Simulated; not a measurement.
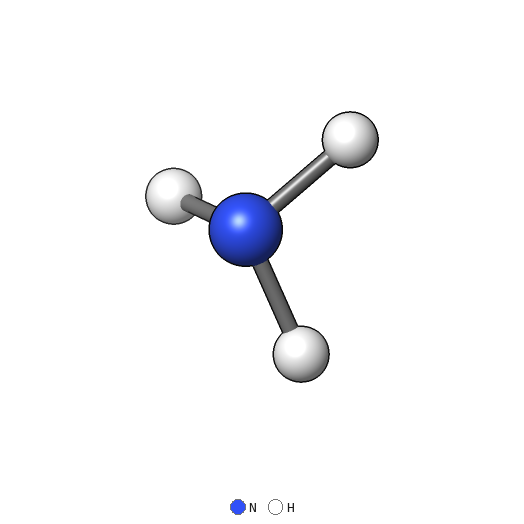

Figure made from data computed with an electronic-structure code.

Every bond is drawn as one stick, whatever its order.

What does the picture show?

It has 4 atoms: 1 nitrogen and 3 hydrogen (NH₃). This geometry has C3v symmetry. Coordination: 1 N trigonal pyramidal.

Timing: the PBE0-D4/def2-TZVP relaxation behind this (4 atoms in its input) needed 1.2 s of wall time on 4 threads of AMD EPYC 7R43. The host was shared, and the program was a development build.
